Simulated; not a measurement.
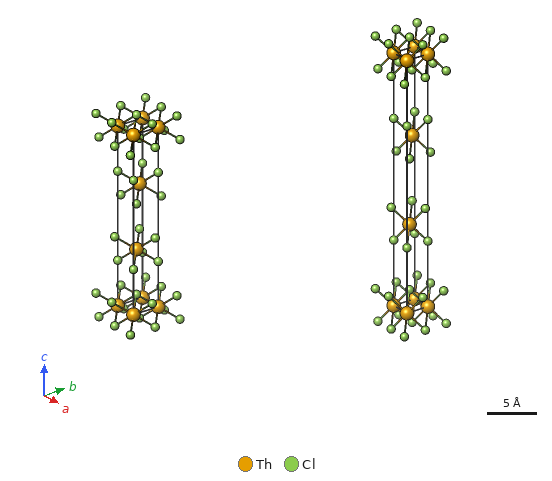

Two geometries of crystalline ThCl$_{2}$ (built on the CdCl2 type) (coarse preliminary run), drawn at one scale. One is the start of a relaxation, the other its converged end. A ball-and-stick model of the conventional cell (3 times the calculation's cell), seen slightly off an axis. Lengths and directions refer to the drawn axes.

Computed with DFT PBEsol, scalar-relativistic, plane waves, PAW. Set-up: plane-wave cutoff 420 eV; k-point mesh 6 × 6 × 6; occupations gaussian; smearing width 0.05 eV; no spin polarisation; cell relaxed at fixed volume; force threshold 0.04 eV/Å; at most 40 steps.

### Which one is relaxed?

The right one is the relaxed one. The largest moves relative to the cell, 0.19 Å, are those of Cl atoms. Th stays in place. The drawn cell changes at constant volume: a = b 4.205 → 3.546 Å (−15.7 %), c 19.071 → 26.817 Å (+40.6 %). Near-neighbour distances that change, for instance: Th–Th 4.205 → 3.546 Å, Cl–Th 2.881 → 2.853 Å. Among the angles between lasting bonds that change: Cl–Th–Cl 93.7° → 76.9°, Cl–Th–Cl 86.3° → 103.1°, Th–Cl–Th 93.7° → 76.9°. The space group stays R-3m (No. 166). After 10 accepted moves (12 points after the start) the energy has fallen by 367 meV per atom. The largest force component goes from 0.17 to 0.016 eV/Å. Pressure: −5.11 GPa at the start and −0.08 GPa at the end. At 2 points the geometry stayed and the basis and grid were re-selected for the new cell (energy shift of 31.7 meV per atom at most each time). The run took about 110 core-seconds on a shared host.
